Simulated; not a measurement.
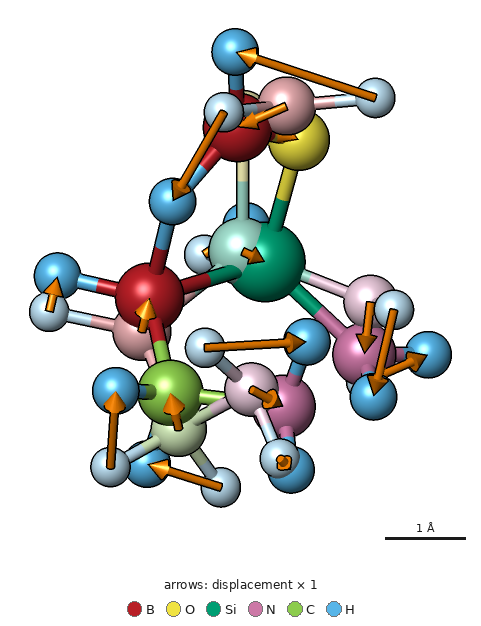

A relaxation of CH10B2N2OSi. The starting structure is drawn faded, the final one solid; orange arrows show the displacements, at their true length. The two geometries are superimposed by the best rigid fit.

Style: ball-and-stick. Shown from a free direction.

The run was meant to prepare an end point of a later path (inversion) calculation, from a guessed geometry; whether the relaxed structure still is that end point isn't judged here.

All numbers below come from RKS r2SCAN-D4/6-31G*.

Input
```yaml
crystal:
  periodic: [false, false, false]
  atoms:
    - { symbol: B, position_ang: [1.0905, -1.4672, 1.7831] }
    - { symbol: O, position_ang: [2.1582, -0.9669, 0.9461] }
    - { symbol: Si, position_ang: [1.4569, -0.3004, -0.5128] }
    - { symbol: "N", position_ang: [0.59, -1.5186, -1.3764] }
    - { symbol: B, position_ang: [0.4423, 1.2964, -0.1502] }
    - { symbol: C, position_ang: [-1.1066, 1.3955, -0.504] }
    - { symbol: "N", position_ang: [-1.834, 0.404, 0.2774] }
    - { symbol: H, position_ang: [0.6924, -2.5174, 1.6715] }
    - { symbol: H, position_ang: [0.5526, -0.6754, 2.6013] }
    - { symbol: H, position_ang: [2.6027, 0.1025, -1.3498] }
    - { symbol: H, position_ang: [-0.3583, -1.7049, -0.7927] }
    - { symbol: H, position_ang: [0.2285, -1.0815, -2.2522] }
    - { symbol: H, position_ang: [0.9218, 2.2632, 0.3448] }
    - { symbol: H, position_ang: [-1.2493, 1.1809, -1.5696] }
    - { symbol: H, position_ang: [-1.4858, 2.3891, -0.2906] }
    - { symbol: H, position_ang: [-1.8851, 0.7572, 1.2875] }
    - { symbol: H, position_ang: [-2.8359, 0.4432, -0.0732] }
basis:
  gaussian: { orbitals: "6-31G*" }
hamiltonian:
  xc: r2scan
  dispersion: d4
relax:
  f_tol: 0.015
  max_steps: 40
```

Run as
```bash
dft run input.yaml --threads 2 --pin off --max-ram 3072MiB --backend cpu --events-out ev --progress --plain --runs-dir out
```

**What did the optimiser do to the structure, and how much energy did it gain?**

H8 moves most after the best rigid fit: 1.94 Å. Largest moves by element: H 1.94 Å, O 0.82 Å, B 0.67 Å, N 0.67 Å, C 0.57 Å, Si 0.32 Å. Among the contacts that change: B5–H9 3.387 → 1.516 Å, B1–B5 3.434 → 2.456 Å, B1–O2 1.446 → 1.318 Å, N4–H11 1.129 → 1.021 Å. Among the angles between lasting bonds that change: Si3–N4–H12 107.3° → 126.0°, O2–Si3–B5 111.7° → 93.4°, B5–Si3–H10 106.8° → 124.9°. Among other motions, groups turn about B1–O2 by about 95°, O2–Si3 by about 60°. The energy falls by 1.865 eV in 28 accepted moves (30 points after the start). The largest force component goes from 3.5 to 0.01 eV/Å. The line search rejected the trial steps at points 12, 26 of the run, counted from 0.

Run time: the r2SCAN-D4/6-31G* relaxation behind this (17 atoms in its input) needed 6.4 min (wall time) on 2 threads of Arm Neoverse N1. The host was shared, so the time is rough. The program was a development build.
